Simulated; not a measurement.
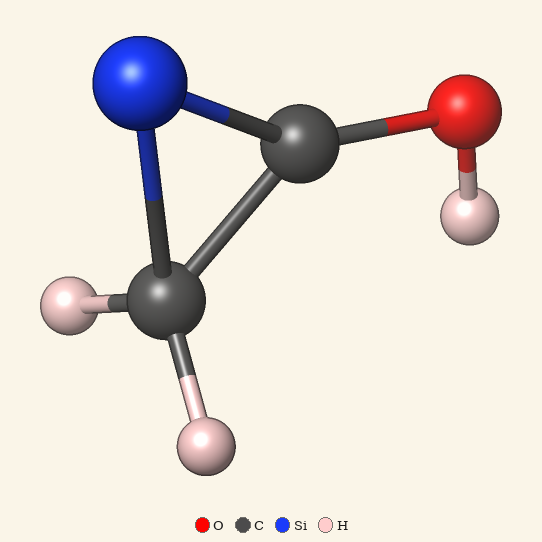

Ball-and-stick drawing of a structure. Every bond is drawn as one stick, whatever its order.

The species has charge −1 and is a spin singlet. The computed structure is the end point of a PBE-D4/def2-SVPD optimisation. No frequency run is at hand to confirm it as a minimum.

What does the picture show?

It has 7 atoms: 2 carbon, 3 hydrogen, 1 oxygen and 1 silicon (C2H3OSi(-)). The point group is Cs. Coordination, clear cases only: 1 O bent.

Cost: the calculation behind this (7 atoms in its input) took 12 s of wall time on 2 threads of Arm Neoverse V2. The host was shared, so the time is rough. The program was a development build.
